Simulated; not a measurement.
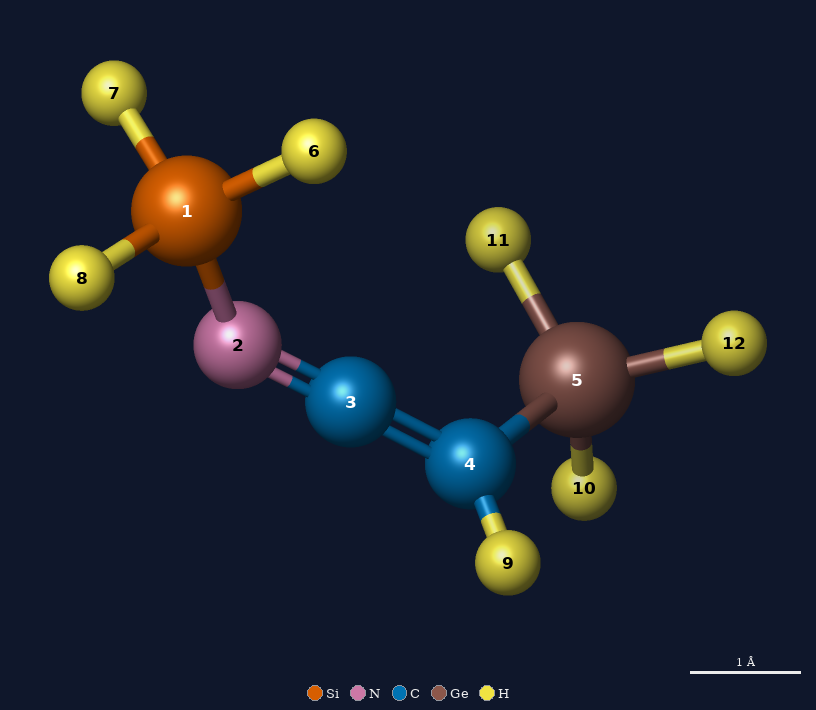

Atoms carry their numbers in the input. Computed geometry: PBE0-D4/def2-TZVP optimisation. No frequency run is at hand to confirm it as a minimum.

What are the angles N2–Si1–H6, N2–Si1–H7, N2–Si1–H8, Si1–N2–C3, N2–C3–C4, C3–C4–Ge5, C3–C4–H9, Ge5–C4–H9, C4–Ge5–H10, C4–Ge5–H11, C4–Ge5–H12?

```json
{"angle": "N2–Si1–H6", "degrees": "112.0"}
{"angle": "N2–Si1–H7", "degrees": "107.3"}
{"angle": "N2–Si1–H8", "degrees": "107.4"}
{"angle": "Si1–N2–C3", "degrees": "135.8"}
{"angle": "N2–C3–C4", "degrees": "176.7"}
{"angle": "C3–C4–Ge5", "degrees": "120.3"}
{"angle": "C3–C4–H9", "degrees": "118.8"}
{"angle": "Ge5–C4–H9", "degrees": "120.9"}
{"angle": "C4–Ge5–H10", "degrees": "110.4"}
{"angle": "C4–Ge5–H11", "degrees": "108.2"}
{"angle": "C4–Ge5–H12", "degrees": "110.2"}
```

The PBE0-D4/def2-TZVP relaxation behind this (12 atoms in its input) took 65 s on 4 threads of Arm Neoverse V1. The host was shared with other jobs. The program was a development build.
